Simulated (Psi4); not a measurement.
**Run report: GeO, geometry relaxation (part 1 of 2)**

- system: GeO, SMILES [O]=[Ge]
- method: B3LYP/6-31G*, RKS, dispersion D3(BJ) (Psi4 1.11)

The atoms were displaced at random from an optimised geometry.

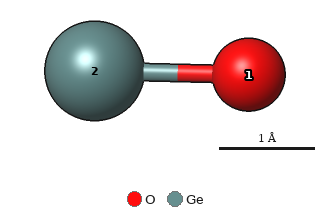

Figure 1. The input geometry (ball-and-stick view, seen at a tilt; atoms are numbered from 1 in the order of the input). Sticks mark near contacts. Bond lengths as drawn: Ge–O 1.63 Å.

Input (geo.in):
```
memory 1600 mb

molecule mol {
  0 1
  O     -0.079842     0.004430    -0.015220
  Ge     0.002384     0.078936     1.606720
}

set {
  reference    rks
  geom_maxiter 60
  df_basis_scf def2-universal-jkfit
}

energy_value, wavefunction = opt('b3lyp-d3bj/6-31G*', return_wfn=True)
```

Run as:
```bash
psi4 -i geo.in -o geo.out -n 1
```

What the program printed:
```
Psi4 1.11 release

gradient() will perform analytic gradient computation.

   => Loading Basis Set <=

    Name: 6-31G*
    Role: ORBITAL
    Keyword: BASIS

   => B3LYP-D3(BJ): Empirical Dispersion <=

        s6 =       1.000000
        s8 =       1.988900
        a1 =       0.398100
        a2 =       4.421100

         ---------------------------------------------------------
                                   SCF
                              RKS Reference
                        1 Threads,   1525 MiB Core
         ---------------------------------------------------------

  ==> Geometry <==

    Molecular point group: c2v
    Full point group: C_inf_v

    Geometry (in Angstrom), charge = 0, multiplicity = 1:

       Center              X                  Y                   Z               Mass
    ------------   -----------------  -----------------  -----------------  -----------------
         O            0.000000000000     0.000000000000    -1.336534481795    15.994914619570
         GE          -0.000000000000     0.000000000000     0.289196622266    73.921177761000

  Running in c2v symmetry.

  Rotational constants: A = ************  B =      0.48505  C =      0.48505 [cm^-1]
  Rotational constants: A = ************  B =  14541.40567  C =  14541.40567 [MHz]
  Nuclear repulsion =   83.328273410718694

  Charge       = 0
  Multiplicity = 1
  Electrons    = 40
  Nalpha       = 20
  Nbeta        = 20

  ==> Algorithm <==

  SCF Algorithm Type is DF.
  DIIS enabled.
  MOM disabled.
  Fractional occupation disabled.
  Guess Type is SAD.
  Energy threshold   = 1.00e-08
  Density threshold  = 1.00e-08
  Integral threshold = 1.00e-12

  ==> Primary Basis <==

  Basis Set: 6-31G*
    Blend: 6-31G*
    Number of shells: 18
    Number of basis functions: 50
    Number of Cartesian functions: 50
    Spherical Harmonics?: false
    Max angular momentum: 2

  ==> DFT Potential <==

   => LibXC <=

    Version 7.1.2

   => Composite Functional: B3LYP-D3BJ2B <=

    B3LYP-d3bj2b Hyb-GGA Exchange-Correlation Functional

    Deriv               =              1
    GGA                 =           TRUE
    Meta                =          FALSE

    Exchange Hybrid     =           TRUE
    MP2 Hybrid          =          FALSE

   => Exchange Functionals <=

    0.0800   Slater exchange
    0.7200         Becke 88

   => Exact (HF) Exchange <=

    0.2000               HF

   => Correlation Functionals <=

    0.1900   Vosko, Wilk & Nusair (VWN5_RPA)
    0.8100   Lee, Yang & Parr

   => LibXC Density Thresholds  <==

    XC_HYB_GGA_XC_B3LYP:  1.00E-15

   => Molecular Quadrature <=

    Radial Scheme          =       TREUTLER
    Pruning Scheme         =           NONE
    Nuclear Scheme         =       TREUTLER

    Blocking Scheme        =         OCTREE
    BS radius alpha        =              1
    Pruning alpha          =              1
    Radial Points          =             75
    Spherical Points       =            302
    Total Points           =          43188
    Total Blocks           =            406
    Max Points             =            255
    Max Functions          =             50
    Weights Tolerance      =       1.00E-15

   => Loading Basis Set <=

    Name: DEF2-UNIVERSAL-JKFIT
    Role: JKFIT
    Keyword: DF_BASIS_SCF

  ==> Integral Setup <==

  DFHelper Memory: AOs need 0.011 GiB; user supplied 1.067 GiB.
  SCF_SUBTYPE=INCORE selected. In-core MEM_DF algorithm will be used.
  Using in-core AOs.

  ==> MemDFJK: Density-Fitted J/K Matrices <==

    J tasked:                   Yes
    K tasked:                   Yes
    wK tasked:                   No
    Memory [MiB]:              1092
    Algorithm:                 Core
    Schwarz Cutoff:           1E-12
    Mask sparsity (%):       0.4000
    Fitting Condition:        1E-10

   => Auxiliary Basis Set <=

  Basis Set: DEF2-UNIVERSAL-JKFIT
    Blend: DEF2-UNIVERSAL-JKFIT
    Number of shells: 85
    Number of basis functions: 464
    Number of Cartesian functions: 464
    Spherical Harmonics?: false
    Max angular momentum: 5

  Cached 100.0% of DFT collocation blocks in 0.051 [GiB].

  Minimum eigenvalue in the overlap matrix is 6.0982883198E-04.
  Reciprocal condition number of the overlap matrix is 1.1189999761E-04.
    Using symmetric orthogonalization.

  ==> Pre-Iterations <==

  SCF Guess: Superposition of Atomic Densities via on-the-fly atomic UHF (no occupation information).

   -------------------------
    Irrep   Nso     Nmo
   -------------------------
     A1        26      26
     A2         4       4
     B1        10      10
     B2        10      10
   -------------------------
    Total      50      50
   -------------------------

  ==> Iterations <==

                           Total Energy        Delta E     RMS |[F,P]|

   @DF-RKS iter SAD: -2148.31053638675894   -2.14831e+03   0.00000e+00
   @DF-RKS iter   1: -2150.66159159602603   -2.35106e+00   9.53517e-02 ADIIS/DIIS
   @DF-RKS iter   2: -2148.52285273529651    2.13874e+00   1.59972e-01 ADIIS
   @DF-RKS iter   3: -2151.88506673855045   -3.36221e+00   2.70481e-02 ADIIS/DIIS
   @DF-RKS iter   4: -2151.37278933154312    5.12277e-01   4.00056e-02 ADIIS/DIIS
   @DF-RKS iter   5: -2151.98866123001881   -6.15872e-01   7.48964e-03 ADIIS/DIIS
   @DF-RKS iter   6: -2151.99517083915725   -6.50961e-03   7.36577e-04 ADIIS/DIIS
   @DF-RKS iter   7: -2151.99535315626235   -1.82317e-04   7.23254e-05 DIIS
   @DF-RKS iter   8: -2151.99535550862129   -2.35236e-06   8.44592e-06 DIIS
   @DF-RKS iter   9: -2151.99535553807164   -2.94503e-08   9.48780e-07 DIIS
   @DF-RKS iter  10: -2151.99535553838405   -3.12411e-10   1.15603e-07 DIIS
   @DF-RKS iter  11: -2151.99535553838950   -5.45697e-12   4.54454e-09 DIIS
  Energy and wave function converged.

  ==> Post-Iterations <==

   Electrons on quadrature grid:
      Ntotal   =   40.0000058953 ; deviation = 5.895e-06

    Orbital Energies [Eh]
    ---------------------

    Doubly Occupied:

       1A1  -398.777815     2A1   -49.834907     1B2   -44.360339
       1B1   -44.360339     3A1   -44.356772     4A1   -19.145159
       5A1    -6.259687     2B2    -4.432456     2B1    -4.432456
       6A1    -4.423830     7A1    -1.239849     1A2    -1.235796
       8A1    -1.235796     3B2    -1.229407     3B1    -1.229407
       9A1    -0.913624    10A1    -0.461743     4B2    -0.313843
       4B1    -0.313843    11A1    -0.302494

    Virtual:

       5B2    -0.077701     5B1    -0.077701    12A1     0.035470
      13A1     0.100868     6B1     0.180279     6B2     0.180279
      14A1     0.299778    15A1     0.439653     2A2     0.439653
       7B2     0.524157     7B1     0.524157    16A1     0.723244
       8B2     1.005118     8B1     1.005118    17A1     1.029210
      18A1     1.078491    19A1     1.308012     3A2     1.827933
      20A1     1.827936     9B2     1.972435     9B1     1.972435
      21A1     2.364163    22A1     3.256321     4A2     3.256321
      10B1     3.306642    10B2     3.306642    23A1     3.450275
      24A1     3.745554    25A1     3.907358    26A1    86.654784

    Final Occupation by Irrep:
             A1    A2    B1    B2
    DOCC [    11,    1,    4,    4 ]
    NA   [    11,    1,    4,    4 ]
    NB   [    11,    1,    4,    4 ]

  @DF-RKS Final Energy: -2151.99535553838950

   => Energetics <=

    Nuclear Repulsion Energy =             83.3282734107186940
    One-Electron Energy =               -3163.3031115032958951
    Two-Electron Energy =                 998.4609697968770661
    DFT Exchange-Correlation Energy =     -70.4802031548576764
    Empirical Dispersion Energy =          -0.0012840878322871
    VV10 Nonlocal Energy =                  0.0000000000000000
    Total Energy =                      -2151.9953555383895036

Computation Completed

Properties will be evaluated at   0.000000,   0.000000,   0.000000 [a0]

Properties computed using the SCF density matrix

 Multipole Moments:

 ------------------------------------------------------------------------------------
     Multipole            Electronic (a.u.)      Nuclear  (a.u.)        Total (a.u.)
 ------------------------------------------------------------------------------------

 L = 1.  Multiply by 2.5417464519 to convert [e a0] to [Debye]
 Dipole X            :          0.0000000            0.0000000            0.0000000
 Dipole Y            :          0.0000000           -0.0000000           -0.0000000
 Dipole Z            :          3.8655212           -2.7173958            1.1481254
 Magnitude           :                                                    1.1481254

 ------------------------------------------------------------------------------------

	total time  =          3 seconds =       0.05 minutes

         ------------------------------------------------------------
                                   SCF GRAD
         ------------------------------------------------------------

  ==> Geometry <==

    Molecular point group: c2v
    Full point group: C_inf_v

    Geometry (in Angstrom), charge = 0, multiplicity = 1:

       Center              X                  Y                   Z               Mass
    ------------   -----------------  -----------------  -----------------  -----------------
         O            0.000000000000    -0.000000000000    -1.336534481795    15.994914619570
         GE           0.000000000000     0.000000000000     0.289196622266    73.921177761000

  Nuclear repulsion =   83.328273410718694

  ==> Basis Set <==

  Basis Set: 6-31G*
    Blend: 6-31G*
    Number of shells: 18
    Number of basis functions: 50
    Number of Cartesian functions: 50
    Spherical Harmonics?: false
    Max angular momentum: 2

  ==> DFJKGrad: Density-Fitted SCF Gradients <==

    Gradient:                    1
    J tasked:                  Yes
    K tasked:                  Yes
    wK tasked:                  No
    Integrals threads:           1
    Memory [MiB]:             1144
    Schwarz Cutoff:          1E-12
    Fitting Condition:       1E-10

   => Auxiliary Basis Set <=

  Basis Set: DEF2-UNIVERSAL-JKFIT
    Blend: DEF2-UNIVERSAL-JKFIT
    Number of shells: 85
    Number of basis functions: 464
    Number of Cartesian functions: 464
    Spherical Harmonics?: false
    Max angular momentum: 5

   => Molecular Quadrature <=

    Radial Scheme          =       TREUTLER
    Pruning Scheme         =           NONE
    Nuclear Scheme         =       TREUTLER

    Blocking Scheme        =         OCTREE
    BS radius alpha        =              1
    Pruning alpha          =              1
    Radial Points          =             75
    Spherical Points       =            302
    Total Points           =          43188
    Total Blocks           =            406
    Max Points             =            255
    Max Functions          =             50
    Weights Tolerance      =       1.00E-15

  -Total Gradient:
     Atom            X                  Y                   Z
    ------   -----------------  -----------------  -----------------
       1        0.000000000000    -0.000000000000     0.009641350069
       2        0.000000000000    -0.000000000000    -0.009614960270

	total time  =          0 seconds =       0.00 minutes

    			-----------------------------------------

    			 OPTKING 3.0: for geometry optimizations

    			        with contributions from

    			-----------------------------------------

	                            ===> Fragment 1 <==

	 Z (Atomic Numbers)          Masses                          Geom
	       8.000000            15.994915          0.00000000 -0.00000000 -2.52568413
	      32.000000            73.921178          0.00000000  0.00000000  0.54650241

	 - Coordinate -           - BOHR/RAD -       - ANG/DEG -
	 R(1,2)           =         3.072187           1.625731

	        --- Internal Coordinate Step in ANG or DEG, aJ/ANG or AJ/DEG ---
	-------------------------------------------------------------------------------
	           Coordinate      Previous         Force          Change          New
	           ----------      --------        ------          ------        ------
	               R(1,2)       1.62573        0.07932        0.01094       1.63667
	-------------------------------------------------------------------------------

	                                 ==> Convergence Check <==

	Measures of convergence in internal coordinates in au.

	Criteria marked as inactive (o), active & met (*), and active & unmet ( ).

	----------------------------------------------------------------------------------------------~
	   Step    Total Energy     Delta E     Max Force     RMS Force      Max Disp      RMS Disp   ~
	----------------------------------------------------------------------------------------------~
	  Convergence Criteria     1.00e-06 *    3.00e-04 *             o    1.20e-03 *             o~
	----------------------------------------------------------------------------------------------~
	     1   -2151.99535554   -2.15e+03      9.63e-03      9.63e-03 o    2.07e-02      2.07e-02 o  ~
	----------------------------------------------------------------------------------------------

Next Geometry in Ang
	Fragment 1 (Ang)

	    O   0.0000000000  -0.0000000000  -1.3420050359
	   Ge   0.0000000000   0.0000000000   0.2946671764

    Structure for next step:
    Molecular point group: c2v
    Full point group: C_inf_v

    Geometry (in Angstrom), charge = 0, multiplicity = 1:

    O           -0.000000000000     0.000000000000    -1.345529307758
    GE           0.000000000000     0.000000000000     0.291142904477

gradient() will perform analytic gradient computation.

  ==> Geometry <==

    Molecular point group: c2v
    Full point group: C_inf_v

    Geometry (in Angstrom), charge = 0, multiplicity = 1:

       Center              X                  Y                   Z               Mass
    ------------   -----------------  -----------------  -----------------  -----------------
         O            0.000000000000     0.000000000000    -1.345529307758    15.994914619570
         GE           0.000000000000    -0.000000000000     0.291142904477    73.921177761000

  Running in c2v symmetry.

  Rotational constants: A = ************  B =      0.47859  C =      0.47859 [cm^-1]
  Rotational constants: A = ************  B =  14347.63773  C =  14347.63773 [MHz]
  Nuclear repulsion =   82.771226222820857

  Charge       = 0
  Multiplicity = 1
  Electrons    = 40
  Nalpha       = 20
  Nbeta        = 20

  ==> Algorithm <==

  SCF Algorithm Type is DF.
  DIIS enabled.
  MOM disabled.
  Fractional occupation disabled.
  Guess Type is READ.
  Energy threshold   = 1.00e-08
  Density threshold  = 1.00e-08
  Integral threshold = 1.00e-12

   => Molecular Quadrature <=

    Radial Scheme          =       TREUTLER
    Pruning Scheme         =           NONE
    Nuclear Scheme         =       TREUTLER

    Blocking Scheme        =         OCTREE
    BS radius alpha        =              1
    Pruning alpha          =              1
    Radial Points          =             75
    Spherical Points       =            302
    Total Points           =          43184
    Total Blocks           =            408
    Max Points             =            256
    Max Functions          =             50
    Weights Tolerance      =       1.00E-15

   => Loading Basis Set <=

    Name: 6-31G*
    Role: ORBITAL
    Keyword: BASIS

  Reading orbitals from file scr/output.180.npy, no projection.

   => Auxiliary Basis Set <=

  Basis Set: DEF2-UNIVERSAL-JKFIT
    Blend: DEF2-UNIVERSAL-JKFIT
    Number of shells: 85
    Number of basis functions: 464
    Number of Cartesian functions: 464
    Spherical Harmonics?: false
    Max angular momentum: 5

  Cached 100.0% of DFT collocation blocks in 0.051 [GiB].

  Minimum eigenvalue in the overlap matrix is 6.0984715156E-04.
  Reciprocal condition number of the overlap matrix is 1.1223312495E-04.
    Using symmetric orthogonalization.

  ==> Pre-Iterations <==

  SCF Guess: Orbitals guess was supplied from a previous computation.
```

Run time: the Psi4 run behind this (2 atoms in its input) needed 8.1 s of wall time on one thread of AMD EPYC 7B13 (Zen 3). The host was shared, so the time is rough.
